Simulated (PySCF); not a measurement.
**Run report: CH$_{4}$GeS, geometry relaxation**

CH$_{4}$GeS, SMILES [CH2]1[S][GeH2]1, computed with RKS PBE0-D4/def2-TZVP, density fitting (PySCF 2.14.0).

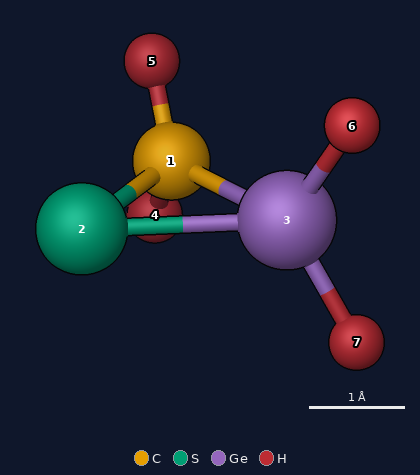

The starting structure (ball-and-stick view, seen at a tilt; atoms are numbered from 1 in the order of the input). Sticks mark near contacts. Bond lengths as drawn: C–Ge 1.92 Å, C–H 1.08 Å, C–S 1.88 Å, Ge–H 1.50 Å and Ge–S 2.16 Å.

Results in brief:

```csv
quantity,value
outcome,converged
total energy,−68444.0413 eV
largest force (length of the vector) at the end,0.001 eV/Å
hardware,"2 threads of Arm Neoverse V1, 23 GiB of memory available, shared host"
wall time,67 s (CPU time 2.1 min)
peak memory,1.3 GiB
```

The input:
```python
import json, numpy as np
from pyscf import gto, scf, dft, mp, cc
EV, BOHR = 27.211386245988, 0.529177210903
mol = gto.M(atom="""
C -0.770700 -0.162070 -0.569670
S -0.419560 -1.450330 0.754370
Ge 0.782710 0.323140 0.454180
H -0.681710 -0.580060 -1.563920
H -1.724750 0.322510 -0.408570
H 0.673030 1.406660 1.479760
H 2.140980 0.140140 -0.146150
""", basis="def2-tzvp", charge=0, spin=0, max_memory=4335, verbose=0)
def mean_field(mol, dm=None):
    mf = dft.RKS(mol, xc="pbe0").density_fit()
    mf.conv_tol = 1e-9; mf.grids.level = 4
    mf.kernel(dm0=dm)
    if not mf.converged: mf = mf.newton().run(mf.mo_coeff, mf.mo_occ)
    assert mf.converged
    return mf
def d4(mol):
    from pyscf.dispersion.dftd4 import DFTD4Dispersion
    real = gto.M(atom=[(mol.atom_pure_symbol(i), mol.atom_coord(i)) for i in range(7)], unit='B', charge=mol.charge, spin=None, basis='def2-svp', verbose=0)
    r = DFTD4Dispersion(real, xc="pbe0", atm=True).get_dispersion(grad=True); return r["energy"], r["gradient"]
def energy_and_gradient(mol, dm=None):
    mf = mean_field(mol, dm); e, g = d4(mol)
    return mf, (mf.e_tot + e) * EV, (mf.nuc_grad_method().kernel()[:7] + g) * EV / BOHR
out = {}
# rational-function steps on a BFGS-updated Hessian; the first Hessian (eV/A^2) comes from GFN2-xTB
H = np.load("h0.npy"); x = mol.atom_coords(unit="A").ravel(); dm = old = None; trust = 0.2; steps = []
for it in range(90):
    mol.set_geom_(x.reshape(-1, 3), unit="A"); mf, e, g = energy_and_gradient(mol, dm); g = g.ravel(); dm = mf.make_rdm1()
    print(f"relax step {it + 1}: E = {e:.6f} eV, largest force component {abs(g).max():.4f} eV/A", flush=True); steps.append([e, x.reshape(-1, 3).tolist(), (-g).reshape(-1, 3).tolist()])
    if abs(g).max() < 0.008: out['converged'] = True; break
    if old is not None:
        s, z = x - old[0], g - old[1]
        if s @ z > 1e-8: H = H + np.outer(z, z) / (s @ z) - np.outer(H @ s, H @ s) / (s @ H @ s)
        trust = max(0.03, trust / 2) if e > old[2] + 1e-4 else min(0.35, trust * 1.3)
    w, V = np.linalg.eigh(H); w = np.maximum(abs(w), 0.08); f = V.T @ g; M = np.diag(np.append(w, 0.0)); M[-1, :-1] = M[:-1, -1] = f
    dx = V @ (-f / (w - np.linalg.eigvalsh(M)[0])); big = np.linalg.norm(dx.reshape(-1, 3), axis=1).max(); dx *= min(1, trust / big)
    old = (x, g, e); x = x + dx
out.update(energy=e, forces=steps[-1][2], positions=steps[-1][1], steps=steps)
out['s2'] = mf.spin_square()[0]; out['nelec'] = mol.nelec
print(f"Total energy {out['energy']:.6f} eV, <S^2> {out['s2']:.4f}")
json.dump(out, open("out.json", "w"), default=float)
```

Run as:
```bash
OMP_NUM_THREADS=2 python run.py
```

Output:
```
relax step 1: E = -68443.996222 eV, largest force component 0.5608 eV/A
relax step 2: E = -68444.038870 eV, largest force component 0.1611 eV/A
relax step 3: E = -68444.041202 eV, largest force component 0.0166 eV/A
relax step 4: E = -68444.041279 eV, largest force component 0.0163 eV/A
relax step 5: E = -68444.041323 eV, largest force component 0.0010 eV/A
```

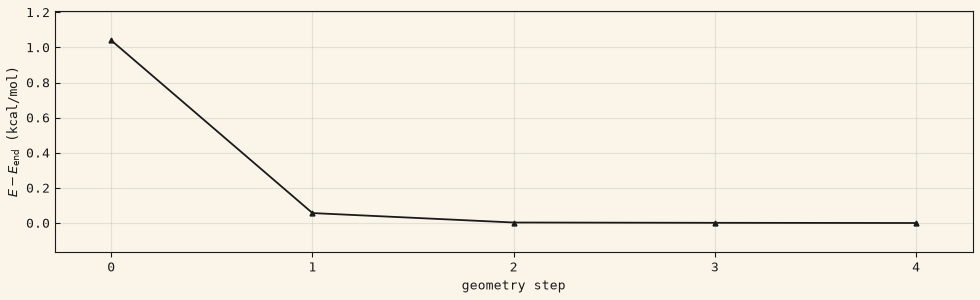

Progress of the relaxation, step by step (the first geometry is step 0 here and step 1 in the log).

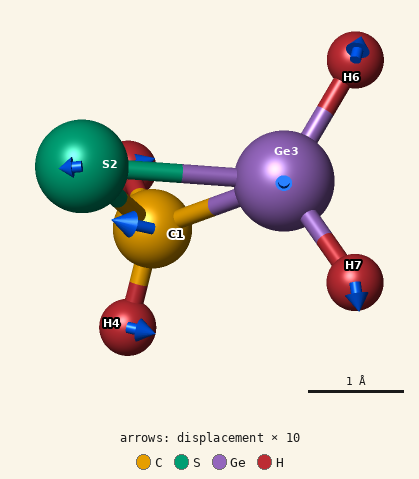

The starting structure with the displacements as blue arrows, magnified 10 times (ball-and-stick view, seen at a tilt). The two geometries are laid on each other by the best rigid fit. After 4 geometry steps the energy has fallen by 1.04 kcal/mol. The largest force component goes from 0.56 to 0.00095 eV/Å. The largest move after the best rigid fit is that of C1, 0.050 Å. Largest moves by element: C 0.050 Å, H 0.033 Å, S 0.025 Å, Ge 0.016 Å. Distances before and after: C1–S2 1.880 → 1.847 Å, Ge3–H6 1.496 → 1.526 Å, S2–Ge3 2.164 → 2.189 Å, C1–Ge3 1.923 → 1.927 Å. Among the angles that change: Ge3–C1–H4 121.3° → 118.3°, S2–C1–H4 111.5° → 114.2°. (Atoms are counted from 1 in the order of the input.)

```
Total energy -68444.041323 eV, <S^2> 0.0000
```

Trajectory as extended XYZ (Å, eV, eV/Å), 5 frames, from step=1 to step=5:
```
7
Properties=species:S:1:pos:R:3:forces:R:3 step=1 energy=-68443.99622
C    -0.7707   -0.1621   -0.5697   -0.1516  -0.5608   0.3015
S    -0.4196   -1.4503    0.7544   -0.2428  -0.1041  -0.1432
Ge    0.7827    0.3231    0.4542   -0.2649   0.0033  -0.2468
H    -0.6817   -0.5801   -1.5639    0.1927   0.0765  -0.1174
H    -1.7248    0.3225   -0.4086    0.0174   0.2272   0.0728
H     0.6730    1.4067    1.4798   -0.0688   0.4362   0.3930
H     2.1410    0.1401   -0.1462    0.5180  -0.0782  -0.2600
7
Properties=species:S:1:pos:R:3:forces:R:3 step=2 energy=-68444.03887
C    -0.7918   -0.2073   -0.5531   -0.0290   0.0200  -0.0456
S    -0.4353   -1.4668    0.7511   -0.0044   0.0300  -0.0261
Ge    0.7725    0.3344    0.4367    0.1204   0.0509   0.0684
H    -0.6603   -0.5682   -1.5707    0.0011   0.0251   0.0875
H    -1.7165    0.3446   -0.4007    0.0777  -0.0423   0.0006
H     0.6616    1.4341    1.5035   -0.0047  -0.1099  -0.1291
H     2.1700    0.1301   -0.1672   -0.1611   0.0264   0.0443
7
Properties=species:S:1:pos:R:3:forces:R:3 step=3 energy=-68444.04120
C    -0.7869   -0.2087   -0.5471   -0.0142   0.0004  -0.0125
S    -0.4325   -1.4682    0.7553    0.0166   0.0086   0.0083
Ge    0.7762    0.3310    0.4425   -0.0128   0.0069  -0.0156
H    -0.6553   -0.5709   -1.5617    0.0010   0.0047   0.0076
H    -1.7100    0.3408   -0.3930    0.0091  -0.0024  -0.0010
H     0.6525    1.4395    1.4851    0.0059  -0.0141   0.0002
H     2.1565    0.1398   -0.1812   -0.0055  -0.0040   0.0131
7
Properties=species:S:1:pos:R:3:forces:R:3 step=4 energy=-68444.04128
C    -0.7888   -0.2094   -0.5477    0.0121   0.0010   0.0099
S    -0.4276   -1.4648    0.7570   -0.0046  -0.0037  -0.0013
Ge    0.7749    0.3368    0.4371   -0.0103  -0.0163   0.0033
H    -0.6570   -0.5722   -1.5615   -0.0016  -0.0016  -0.0076
H    -1.7117    0.3393   -0.3925   -0.0073   0.0033  -0.0013
H     0.6547    1.4372    1.4864   -0.0014   0.0152   0.0066
H     2.1565    0.1391   -0.1783    0.0131   0.0025  -0.0096
7
Properties=species:S:1:pos:R:3:forces:R:3 step=5 energy=-68444.04132
C    -0.7883   -0.2084   -0.5476   -0.0003  -0.0003   0.0001
S    -0.4297   -1.4659    0.7562   -0.0006   0.0002  -0.0006
Ge    0.7751    0.3345    0.4391    0.0009   0.0008   0.0002
H    -0.6568   -0.5706   -1.5619    0.0001  -0.0001   0.0003
H    -1.7112    0.3408   -0.3928    0.0003  -0.0002   0.0003
H     0.6549    1.4380    1.4866   -0.0003  -0.0001   0.0000
H     2.1570    0.1395   -0.1788   -0.0002  -0.0002  -0.0002
```
